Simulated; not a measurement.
(8,0) C nanotube: electronic bands.

Method: DFT PBEsol, plane waves, PAW; bands of a perfect wire at the PBE geometry. Settings: cutoff 420 eV, 1×1×15 k-mesh, Fermi-Dirac occupations, smearing width 0.05 eV.

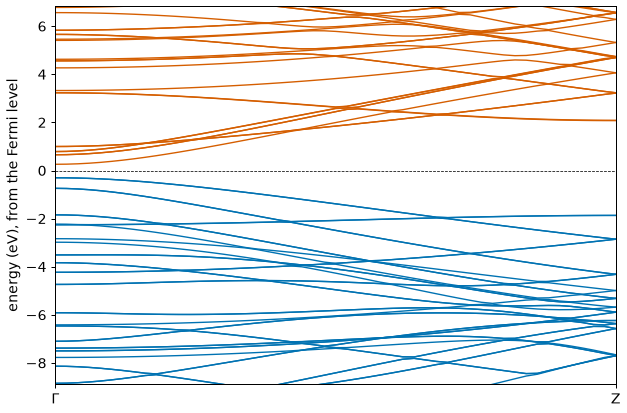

Electronic bands along the path; lines of filled and empty bands in two colours.

What does this show?

The 128 valence electrons fill 64 bands exactly, which allows a gap. On this path the gap is direct, 0.56 eV, with the valence top at Γ and the conduction bottom at Γ.

The electronic bands at the labelled points (eV, zero at the Fermi level):

```
point  band 61  band 62  band 63  band 64  band 65  band 66  band 67  band 68
    Γ    -0.74    -0.74    -0.30    -0.30     0.26     0.66     0.66     0.79
    Z    -2.86    -2.86    -1.87    -1.86     2.07     2.09     3.22     3.22
```

Cost of the run (SCF and bands, PBEsol, C, 32 atoms, k-mesh 1×1×15, cutoff 420 eV): 31 s of wall time on 8 threads of Arm Neoverse V2, shared host.

[Logs are printed without paths, hosts, clocks, repeated set-up lines and the standing remarks that a program may print on its own settings, such as how far it seeks lower states.]

[Hosts, paths, dates, database ids (printed as entryN), source tags and the programs' standing remarks are cut or masked in the printed files.]
